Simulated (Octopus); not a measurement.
# U-revPBE (scalar, in the pseudopotentials, pseudodojo_pbe potentials, pseudopotentials pseudodojo_pbe, grid spacing 0.15 angstrom) run of CN (SMILES [C]#N)

Aim: the electronic atomisation energy of CN at U-revPBE (scalar, in the pseudopotentials, pseudodojo_pbe potentials, pseudopotentials pseudodojo_pbe, grid spacing 0.15 angstrom), from 3 runs. 

Program for the calculation: Octopus 16.4.

11 further runs of the same task are left out: 5 that didn't finish, 6 set aside as unsound or not needed.

### Step 1. The system as given

The species is CN (2 atoms), meant as a doublet with charge 0. As SMILES, `[C]#N`. The shape is that of a PBE0-D4/def2-TZVP optimisation.

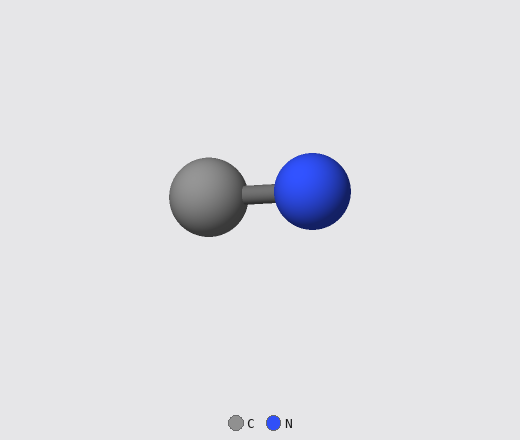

The structure, seen from a chosen angle (carbon grey, nitrogen blue).

### Step 2. Energy and gradient at U-revPBE (scalar, in the pseudopotentials, pseudodojo_pbe potentials, pseudopotentials pseudodojo_pbe, grid spacing 0.15 angstrom)

File geometry.xyz:

```xyz
2

C      0.495600    -0.160400     0.255200
N     -0.495600     0.160400    -0.255200
```

Command:

```console
$ OMP_NUM_THREADS=1 octopus > gs.log
```

Standard output:

```text
Version                : 16.4
[... 59 lines left out ...]
** Warning:
[... 86 lines left out ...]
Converged eigenvectors: 0
#  State  Spin  Eigenvalue [eV]  Occupation    Error
[... 15 lines left out ...]
Converged eigenvectors: 0
#  State  Spin  Eigenvalue [eV]  Occupation    Error
[... 76 lines left out ...]
Converged eigenvectors: 0
#  State  Spin  Eigenvalue [eV]  Occupation    Error
[... 15 lines left out ...]
Converged eigenvectors: 2
#  State  Spin  Eigenvalue [eV]  Occupation    Error
[... 12 lines left out ...]
Info: SCF converged in   24 iterations
[... 1 line left out ...]
**   Some of the states are not fully converged!
[... 1 line left out ...]
Octopus emitted 3 warnings.
```

It took 35 s on 1 thread of Arm Neoverse V1, shared host; peak memory 0.2 GiB.

### Step 3. The C atom, same level

File geometry.xyz:

```xyz
1

C      0.000000     0.000000     0.000000
```

Run the same way, it converges to -5.75376 Eh (log not shown).

### Step 4. The N atom

File geometry.xyz:

```xyz
1

N      0.000000     0.000000     0.000000
```

Run the same way, it converges to -10.21024 Eh (log not shown).

### Step 5. Summary of results

At U-revPBE (scalar, in the pseudopotentials, pseudodojo_pbe potentials, pseudopotentials pseudodojo_pbe, grid spacing 0.15 angstrom):

```
                                    quantity         value
                      molecule: total energy  -16.25686 Eh
                     molecule: dipole moment        1.20 D
molecule: HOMO energy (highest over α and β)      -9.41 eV
          molecule: largest force on an atom    1.563 eV/Å
                        C atom: total energy   -5.75376 Eh
                       C atom: dipole moment        0.00 D
  C atom: HOMO energy (highest over α and β)      -6.11 eV
            C atom: largest force on an atom    0.000 eV/Å
                        N atom: total energy  -10.21024 Eh
                       N atom: dipole moment        0.00 D
  N atom: HOMO energy (highest over α and β)      -8.32 eV
            N atom: largest force on an atom    0.000 eV/Å
               electronic atomisation energy      7.969 eV
```

**Reading.** Taking the molecule apart into free atoms costs 7.97 eV (769 kJ/mol), before zero-point energy and without spin-orbit coupling. The largest force (molecule) is 1.56 eV/Å: the shape isn't a stationary point for this species at this level.
